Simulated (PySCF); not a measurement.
## NMR shielding calculation, with input and output: C5H15PSi2

C5H15PSi2, computed with GIAO OLYP/def2-SVP NMR shielding, non-relativistic, gas phase (PySCF 2.14.0).

The geometry comes from this level: GFN2-xTB. Figures and captions count atoms from 1; the log counts them from 0 in places.

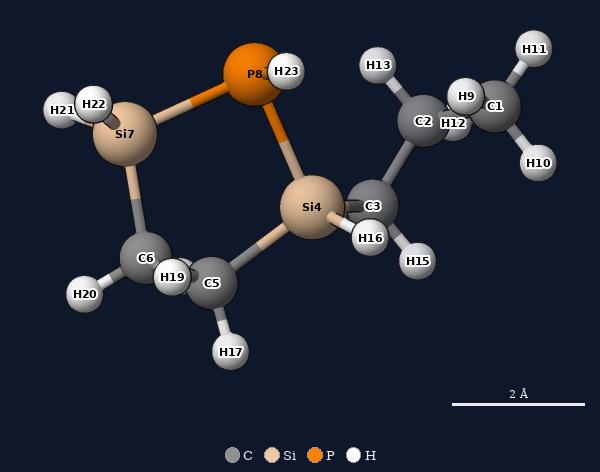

Fig. 1: The structure as given in the input (ball-and-stick view, seen at a tilt; atoms are numbered from 1 in the order of the input). Bond lengths as drawn: C–C 1.52 to 1.53 Å, C–H 1.09 Å, C–Si 1.91 to 1.92 Å, H–P 1.38 Å, H–Si 1.46 to 1.48 Å and P–Si 2.24 to 2.25 Å.

**Key numbers**

```csv
quantity,value
outcome,converged
total energy,−1119.387259 hartree
HOMO,−5.71 eV
LUMO,−0.50 eV
dipole moment,1.52 D
"isotropic shielding, C",168.2 to 176.3 ppm
"isotropic shielding, Si",384.9 to 424.3 ppm
"isotropic shielding, P",698.7 ppm
"isotropic shielding, H",26.8 to 31.9 ppm
hardware,"1 CPU thread, shared host"
wall time,47 s
peak memory,0.78 GiB
```

**Input**
```
{"job": {"xc": "OLYP", "basis": "def2-SVP", "kind": "nmr", "pop": false}, "charge": 0, "multiplicity": 1}
C     -3.171523     0.529635    -0.214634
C     -2.433391    -0.014282     0.998776
C     -1.308618    -0.967113     0.609911
Si     0.046860    -0.143789    -0.446425
C      1.732519    -1.030060    -0.229390
C      2.878153    -0.098174    -0.612335
Si     2.667369     1.610667     0.225043
P      0.452592     1.955290     0.267807
H     -2.506475     1.152543    -0.809691
H     -3.532916    -0.284574    -0.839602
H     -4.022592     1.132910     0.093260
H     -3.141670    -0.533873     1.650588
H     -2.012078     0.821724     1.563276
H     -0.864372    -1.375563     1.519162
H     -1.725525    -1.811387     0.060483
H     -0.310734    -0.160470    -1.879026
H      1.775110    -1.944753    -0.821703
H      1.848722    -1.328431     0.814784
H      2.881884     0.033161    -1.696729
H      3.837560    -0.546367    -0.349732
H      3.134968     1.570086     1.614724
H      3.379809     2.652695    -0.517106
H      0.389597     2.521762    -0.991361
```

The first line tells a small driver script what to run in PySCF; the rest is the geometry in Å.

Run as:
```bash
OMP_NUM_THREADS=1 python <driver script> task.json out
```

**What the program printed**
```
coarse grid: 19608 points
cycle   1  E = -1119.1011048799  dE =  2.949e-01  |g| = 6.545e-01  |ddm| = 4.746e+00
cycle   2  E = -1118.9121798288  dE =  1.889e-01  |g| = 1.046e+00  |ddm| = 2.223e+00
cycle   3  E = -1119.2274241763  dE = -3.152e-01  |g| = 8.869e-02  |ddm| = 1.400e+00
cycle   4  E = -1119.2295779439  dE = -2.154e-03  |g| = 4.285e-02  |ddm| = 2.090e-01
cycle   5  E = -1119.2301770805  dE = -5.991e-04  |g| = 1.030e-02  |ddm| = 7.575e-02
cycle   6  E = -1119.2302053221  dE = -2.824e-05  |g| = 4.148e-03  |ddm| = 1.807e-02
cycle   7  E = -1119.2302105530  dE = -5.231e-06  |g| = 7.639e-04  |ddm| = 6.524e-03
final grid: 172400 points
cycle   8  E = -1119.3872051816  dE = -4.279e-05  |g| = 1.361e-02  |ddm| = 6.015e-02
cycle   9  E = -1119.3871115904  dE =  9.359e-05  |g| = 2.237e-02  |ddm| = 4.510e-02
cycle  10  E = -1119.3872581467  dE = -1.466e-04  |g| = 1.626e-03  |ddm| = 2.924e-02
cycle  11  E = -1119.3872589904  dE = -8.438e-07  |g| = 4.682e-04  |ddm| = 2.848e-03
cycle  12  E = -1119.3872590491  dE = -5.868e-08  |g| = 8.960e-05  |ddm| = 6.061e-04
cycle  13  E = -1119.3872590512  dE = -2.090e-09  |g| = 3.594e-05  |ddm| = 1.606e-04
cycle  14  E = -1119.3872590516  dE = -3.854e-10  |g| = 8.748e-06  |ddm| = 5.913e-05
```

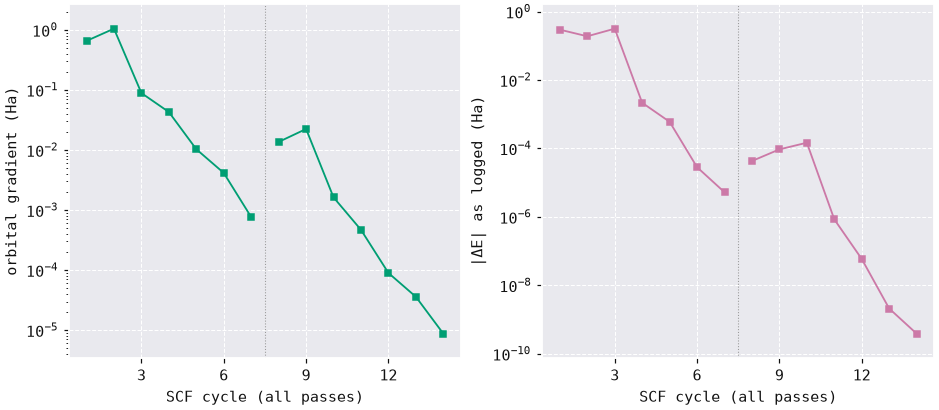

Fig. 2: Convergence of the self-consistent field: orbital gradient and size of the energy change against the SCF cycle. The dotted line marks the change from a coarse to the final integration grid. The first 7 cycles use a coarse grid, the final grid takes over at cycle 8, and the field converges after 14 cycles in all.

```
converged SCF energy = -1119.3872590516

GIAO shielding tensors (ppm)
atom      isotropic    diamagn.    paramagn.     s11        s22        s33       span
  0 C      174.532     245.838     -71.306    164.062    170.872    188.661     24.599
  1 C      168.156     246.309     -78.153    162.650    164.948    176.870     14.220
  2 C      173.122     251.122     -77.999    163.337    167.219    188.811     25.474
  3 Si     384.897     886.186    -501.289    286.029    431.000    437.662    151.632
  4 C      175.601     251.869     -76.268    161.009    177.630    188.164     27.155
  5 C      176.323     246.825     -70.502    159.572    178.302    191.095     31.524
  6 Si     424.281     881.847    -457.566    342.993    443.146    486.703    143.710
  7 P      698.689     970.053    -271.364    635.507    702.123    758.437    122.931
  8 H       30.778      33.385      -2.607     25.716     32.418     34.202      8.486
  9 H       31.177      30.146       1.031     27.413     29.166     36.952      9.539
 10 H       30.738      26.742       3.996     26.703     27.392     38.121     11.418
 11 H       29.969      27.685       2.284     24.499     28.276     37.131     12.632
 12 H       29.676      33.153      -3.477     25.371     30.159     33.499      8.128
 13 H       30.993      34.094      -3.101     25.721     30.515     36.742     11.021
 14 H       30.916      33.356      -2.440     26.523     29.835     36.392      9.869
 15 H       26.834      34.380      -7.545     23.575     25.441     31.487      7.912
 16 H       30.303      32.271      -1.967     24.675     28.947     37.288     12.613
 17 H       31.340      34.423      -3.083     26.477     30.208     37.335     10.858
 18 H       31.037      30.822       0.215     26.481     28.635     37.996     11.515
 19 H       30.266      27.376       2.891     24.516     27.952     38.331     13.815
 20 H       27.607      30.266      -2.658     23.300     25.416     34.107     10.807
 21 H       27.032      29.016      -1.984     23.130     24.678     33.287     10.157
 22 H       31.949      32.996      -1.047     25.486     28.342     42.019     16.533
```

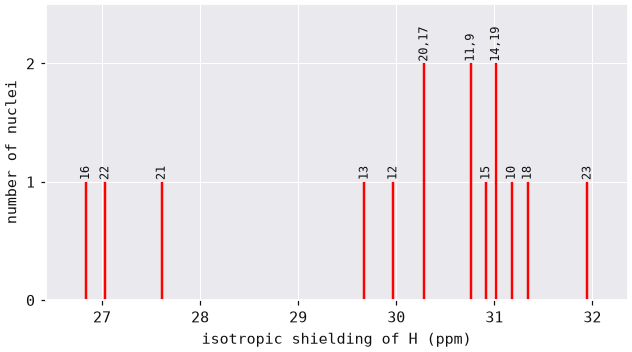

Fig. 3: Isotropic shieldings of the hydrogen nuclei in this fixed geometry, labelled by atom number; shielding grows to the right, so chemical shift grows to the left. The least shielded is H16 (26.8 ppm), the most shielded H23 (31.9 ppm).

Hardware: one thread of Intel Xeon Platinum 8488C. The machine was shared with other jobs.
